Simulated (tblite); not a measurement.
**Run report: C4H14B2SSi, geometry relaxation (part 1 of 2)**

- system: C4H14B2SSi
- method: GFN2-xTB geometry optimisation, gas phase (tblite 0.8.0)

It belongs to a series of runs on one base structure; here: H on C replaced by BMe2.

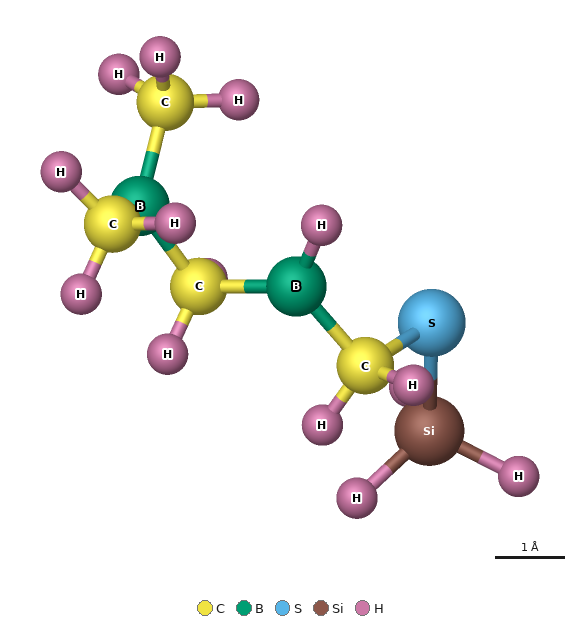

**Figure 1.** The input geometry (ball-and-stick view, seen at an oblique angle).

Input
```
{"job": {"kind": "relax", "xc": "GFN2-xTB", "basis": "xTB"}, "charge": 0, "multiplicity": 1}
C     -3.017600    -0.598300    -0.319300
B     -1.996700     0.624400    -0.364400
C     -2.224600     1.756700     0.737600
C     -0.495300     0.210000    -0.714400
B      0.021800    -0.676700     0.529300
C      1.466000    -1.297400     0.371100
S      2.653700    -0.048400     0.986400
Si     4.194600     0.087200    -0.502200
H     -4.037200    -0.183000    -0.268900
H     -2.759900    -1.251200     0.525600
H     -2.902100    -1.189800    -1.261300
H     -2.410800     2.752500     0.265100
H     -1.337200     1.786400     1.406800
H     -3.093600     1.510100     1.388300
H     -0.491100    -0.486800    -1.579100
H      0.151800     1.064600    -0.900800
H     -0.522400    -0.706100     1.563200
H      1.603100    -2.237900     0.941600
H      1.623500    -1.459800    -0.716800
H      3.722400    -0.566700    -1.744800
H      4.450100     1.518700    -0.711300
H      5.391000    -0.589200    -0.017900
```

The first line tells a small driver script what to run in tblite; the rest is the geometry in Å.

Run on 1 CPU thread, shared host.

Command:
```bash
OMP_NUM_THREADS=1 python <driver script> task.json out
```

Log
```
step      E/eV     max force
  0    -628.97813    2.112
  1    -629.17780    1.528
  2    -629.34027    0.609
  3    -629.37741    0.447
  4    -629.40250    0.340
  5    -629.42042    0.386
  6    -629.44289    0.395
  7    -629.46043    0.290
  8    -629.47764    0.288
  9    -629.49346    0.331
 10    -629.50984    0.320
 11    -629.52457    0.267
 12    -629.53680    0.250
 13    -629.54777    0.248
 14    -629.55911    0.264
 15    -629.57012    0.245
 16    -629.57933    0.235
 17    -629.58640    0.195
 18    -629.59142    0.159
 19    -629.59458    0.117
 20    -629.59661    0.099
 21    -629.59835    0.108
 22    -629.60048    0.109
 23    -629.60328    0.131
 24    -629.60654    0.156
 25    -629.60980    0.163
 26    -629.61286    0.144
 27    -629.61570    0.117
 28    -629.61828    0.125
 29    -629.62065    0.108
 30    -629.62280    0.117
 31    -629.62459    0.115
 32    -629.62590    0.072
 33    -629.62672    0.080
 34    -629.62727    0.062
 35    -629.62781    0.056
 36    -629.62842    0.052
 37    -629.62908    0.066
 38    -629.62978    0.075
 39    -629.63067    0.075
 40    -629.63188    0.088
 41    -629.63333    0.085
 42    -629.63459    0.079
 43    -629.63550    0.065
 44    -629.63636    0.080
 45    -629.63768    0.102
 46    -629.63980    0.153
 47    -629.64243    0.161
 48    -629.64457    0.102
 49    -629.64597    0.089
 50    -629.64695    0.074
 51    -629.64795    0.091
 52    -629.64899    0.084
 53    -629.64979    0.062
 54    -629.65044    0.058
 55    -629.65117    0.057
 56    -629.65222    0.087
 57    -629.65356    0.086
 58    -629.65478    0.073
 59    -629.65562    0.057
 60    -629.65622    0.055
 61    -629.65694    0.070
 62    -629.65780    0.074
 63    -629.65876    0.069
 64    -629.65963    0.068
 65    -629.66054    0.068
 66    -629.66181    0.099
 67    -629.66381    0.122
 68    -629.66616    0.118
 69    -629.66837    0.102
 70    -629.67042    0.121
 71    -629.67314    0.129
 72    -629.67756    0.157
 73    -629.68172    0.165
 74    -629.68528    0.127
 75    -629.68766    0.120
 76    -629.68922    0.158
 77    -629.69242    0.160
 78    -629.69543    0.131
 79    -629.69983    0.096
 80    -629.70212    0.114
 81    -629.70717    0.129
 82    -629.71328    0.143
 83    -629.71465    0.272
 84    -629.72472    0.255
 85    -629.72993    0.185
 86    -629.74220    0.160
 87    -629.74857    0.171
 88    -629.76335    0.185
 89    -629.77009    0.149
 90    -629.77208    0.280
 91    -629.77722    0.138
 92    -629.77982    0.121
 93    -629.78728    0.167
 94    -629.79075    0.181
 95    -629.79398    0.126
 96    -629.79632    0.097
 97    -629.79815    0.124
 98    -629.79959    0.124
 99    -629.80097    0.099
100    -629.80212    0.081
101    -629.80315    0.071
102    -629.80436    0.095
103    -629.80547    0.076
104    -629.80619    0.054
105    -629.80679    0.056
106    -629.80739    0.059
107    -629.80808    0.072
108    -629.80878    0.101
109    -629.80945    0.093
110    -629.81010    0.087
111    -629.81076    0.062
112    -629.81138    0.052
113    -629.81198    0.075
114    -629.81258    0.077
115    -629.81320    0.064
116    -629.81379    0.053
117    -629.81435    0.057
118    -629.81496    0.080
119    -629.81579    0.091
120    -629.81681    0.071
121    -629.81792    0.075
122    -629.81883    0.062
123    -629.81959    0.072
124    -629.82019    0.068
125    -629.82093    0.076
126    -629.82170    0.084
127    -629.82273    0.098
128    -629.82403    0.101
129    -629.82563    0.080
130    -629.82713    0.082
131    -629.82826    0.130
132    -629.82933    0.125
133    -629.83076    0.074
134    -629.83330    0.075
135    -629.83592    0.099
136    -629.83938    0.164
137    -629.84200    0.115
138    -629.84446    0.121
139    -629.84675    0.091
140    -629.84822    0.098
141    -629.84990    0.106
142    -629.85174    0.091
143    -629.85306    0.093
144    -629.85427    0.083
145    -629.85544    0.076
146    -629.85675    0.057
147    -629.85782    0.069
148    -629.85867    0.086
149    -629.85958    0.068
150    -629.86051    0.081
151    -629.86109    0.055
152    -629.86172    0.056
153    -629.86238    0.056
154    -629.86317    0.066
155    -629.86390    0.068
156    -629.86463    0.049
157    -629.86520    0.056
158    -629.86571    0.049
159    -629.86617    0.050
160    -629.86677    0.055
161    -629.86721    0.054
162    -629.86760    0.045
163    -629.86790    0.045
164    -629.86815    0.033
165    -629.86838    0.036
166    -629.86861    0.048
167    -629.86890    0.041
168    -629.86922    0.041
169    -629.86959    0.038
170    -629.86986    0.028
171    -629.87005    0.022
172    -629.87015    0.018
173    -629.87022    0.013
174    -629.87026    0.012
175    -629.87029    0.011
176    -629.87032    0.009
```

Trajectory as extended XYZ (Å, eV, eV/Å), 10 of the 177 frames kept, from step=0 to step=176
```
22
Properties=species:S:1:pos:R:3:forces:R:3 step=0 energy=-628.97813
C    -3.0176   -0.5983   -0.3193   -0.0130   0.4490  -1.4730
B    -1.9967    0.6244   -0.3644    0.8610  -0.8590   1.7270
C    -2.2246    1.7567    0.7376   -0.3130   0.2910  -0.0910
C    -0.4953    0.2100   -0.7144   -1.0660  -0.5070   0.0010
B     0.0218   -0.6767    0.5293    0.3070   1.0320  -0.1670
C     1.4660   -1.2974    0.3711   -0.5500  -0.8550  -0.7250
S     2.6537   -0.0484    0.9864    0.0640   0.1380   0.1340
Si    4.1946    0.0872   -0.5022   -0.0450   0.0260  -0.4460
H    -4.0372   -0.1830   -0.2689    0.2590  -0.7870   0.1970
H    -2.7599   -1.2512    0.5256   -0.4270   0.3810  -0.3630
H    -2.9021   -1.1898   -1.2613   -0.4250   0.1540   0.8230
H    -2.4108    2.7525    0.2651    0.2870  -0.6470   0.6880
H    -1.3372    1.7864    1.4068   -0.5790   0.3670  -0.6180
H    -3.0936    1.5101    1.3883    0.5050   0.3690  -0.5320
H    -0.4911   -0.4868   -1.5791    0.3440   0.5750   0.1910
H     0.1518    1.0646   -0.9008    0.2030  -0.2660  -0.0970
H    -0.5224   -0.7061    1.5632   -0.0370  -0.1230  -0.0580
H     1.6031   -2.2379    0.9416    0.2170   0.4950  -0.3860
H     1.6235   -1.4598   -0.7168    0.4480  -0.1430   0.7340
H     3.7224   -0.5667   -1.7448    0.0450   0.1850   0.3740
H     4.4501    1.5187   -0.7113   -0.0860  -0.2460   0.0590
H     5.3910   -0.5892   -0.0179    0.0000  -0.0280   0.0280
22
Properties=species:S:1:pos:R:3:forces:R:3 step=20 energy=-629.59661
C    -3.1143   -0.5954   -0.3720   -0.0070   0.0110   0.0070
B    -1.9909    0.4824   -0.1281    0.0420  -0.0260  -0.0150
C    -2.2455    1.7610    0.7636    0.0030   0.0070  -0.0290
C    -0.5342    0.1799   -0.6454    0.0540   0.0030   0.0550
B     0.2056   -0.6376    0.4978   -0.0120   0.0120   0.0180
C     1.5586   -1.4111    0.2890   -0.0020   0.0400   0.0330
S     2.6234   -0.0486    0.9850   -0.0260  -0.0620  -0.0720
Si    4.1713    0.0948   -0.5002   -0.0160   0.0040   0.0150
H    -4.1282   -0.2068   -0.3247   -0.0220  -0.0060  -0.0240
H    -3.0214   -1.3285    0.4315   -0.0400  -0.0080  -0.0260
H    -2.9931   -1.1428   -1.3046   -0.0610  -0.0020   0.0160
H    -2.3757    2.6378    0.1300   -0.0110   0.0210  -0.0440
H    -1.3893    1.9773    1.3997   -0.0050   0.0020   0.0110
H    -3.1297    1.7020    1.3943    0.0000  -0.0430  -0.0150
H    -0.4907   -0.3478   -1.6023    0.0210  -0.0180   0.0920
H     0.0293    1.1046   -0.7907    0.0510  -0.0070   0.0440
H    -0.2239   -0.6471    1.5906    0.0430   0.0340  -0.0090
H     1.7271   -2.2772    0.9262    0.0070  -0.0130  -0.0580
H     1.8969   -1.6260   -0.7218   -0.0630  -0.0080   0.0490
H     3.6495   -0.5407   -1.7027    0.0110   0.0260  -0.0550
H     4.4222    1.5127   -0.6894    0.0210   0.0340   0.0110
H     5.3424   -0.6234   -0.0120    0.0130   0.0010  -0.0030
22
Properties=species:S:1:pos:R:3:forces:R:3 step=39 energy=-629.63067
C    -3.1477   -0.5754   -0.4011    0.0010  -0.0080  -0.0120
B    -1.9829    0.4453   -0.1042   -0.0070   0.0490  -0.0560
C    -2.2703    1.7555    0.7289   -0.0140   0.0090  -0.0090
C    -0.5037    0.1441   -0.5499    0.0190  -0.0190   0.0340
B     0.2548   -0.6419    0.5956    0.0610  -0.0180   0.0360
C     1.5644   -1.4607    0.3028   -0.0120  -0.0200  -0.0120
S     2.6445   -0.0911    0.9530   -0.0200  -0.0600  -0.0100
Si    4.1731    0.1109   -0.5436    0.0030   0.0060  -0.0320
H    -4.1389   -0.1282   -0.3698    0.0050  -0.0110  -0.0040
H    -3.1168   -1.3263    0.3894   -0.0360  -0.0310  -0.0050
H    -3.0492   -1.1142   -1.3411    0.0230   0.0060   0.0080
H    -2.4178    2.5913    0.0420    0.0160  -0.0120   0.0220
H    -1.4321    2.0261    1.3692   -0.0470   0.0170  -0.0130
H    -3.1684    1.7001    1.3410    0.0300  -0.0050   0.0080
H    -0.4087   -0.3871   -1.4991   -0.0380   0.0170   0.0050
H     0.0401    1.0852   -0.6642    0.0250  -0.0030  -0.0130
H    -0.0866   -0.5738    1.7137   -0.0260  -0.0060   0.0170
H     1.7778   -2.3465    0.8986   -0.0140   0.0560   0.0090
H     1.8198   -1.6571   -0.7364    0.0370   0.0350   0.0420
H     3.6669   -0.4410   -1.7949   -0.0250   0.0110   0.0170
H     4.4336    1.5385   -0.6369    0.0070  -0.0010   0.0040
H     5.3378   -0.6341   -0.0793    0.0120  -0.0130  -0.0350
22
Properties=species:S:1:pos:R:3:forces:R:3 step=59 energy=-629.65562
C    -3.1303   -0.5455   -0.4849    0.0100   0.0100  -0.0010
B    -1.9762    0.4450   -0.0635    0.0210   0.0210  -0.0100
C    -2.3328    1.7791    0.7017   -0.0020  -0.0230   0.0190
C    -0.4804    0.0968   -0.4120    0.0350   0.0110  -0.0330
B     0.2993   -0.6642    0.7287    0.0110  -0.0040   0.0190
C     1.6165   -1.4703    0.4070   -0.0210  -0.0050   0.0160
S     2.8368   -0.2138    1.0348   -0.0310   0.0220   0.0310
Si    4.1503    0.1197   -0.6269    0.0000   0.0220  -0.0350
H    -4.1057   -0.0700   -0.5539   -0.0140  -0.0020  -0.0300
H    -3.2181   -1.3188    0.2782    0.0150  -0.0250   0.0090
H    -2.9311   -1.0593   -1.4226   -0.0390  -0.0270  -0.0030
H    -2.5303    2.5618   -0.0337    0.0050  -0.0160   0.0280
H    -1.5315    2.1454    1.3396    0.0190  -0.0120  -0.0220
H    -3.2331    1.6940    1.3069   -0.0010   0.0140  -0.0080
H    -0.3828   -0.4535   -1.3492   -0.0010   0.0030  -0.0540
H     0.0873    1.0220   -0.5439    0.0210   0.0470   0.0060
H    -0.0302   -0.5842    1.8478    0.0150  -0.0030   0.0550
H     1.7993   -2.3714    0.9895   -0.0150  -0.0020  -0.0150
H     1.8352   -1.6703   -0.6401    0.0140   0.0050   0.0440
H     3.4188   -0.2387   -1.8352   -0.0170   0.0090  -0.0160
H     4.4937    1.5322   -0.5827   -0.0230  -0.0030   0.0140
H     5.3348   -0.7165   -0.4719   -0.0020  -0.0420  -0.0120
```

Cost: the GFN2-xTB geometry optimisation behind this (22 atoms in its input) took 2.9 s (wall time) on one thread of Arm Neoverse N1, with a peak memory of 0.18 GiB. The machine was shared with other jobs, which can slow a run.
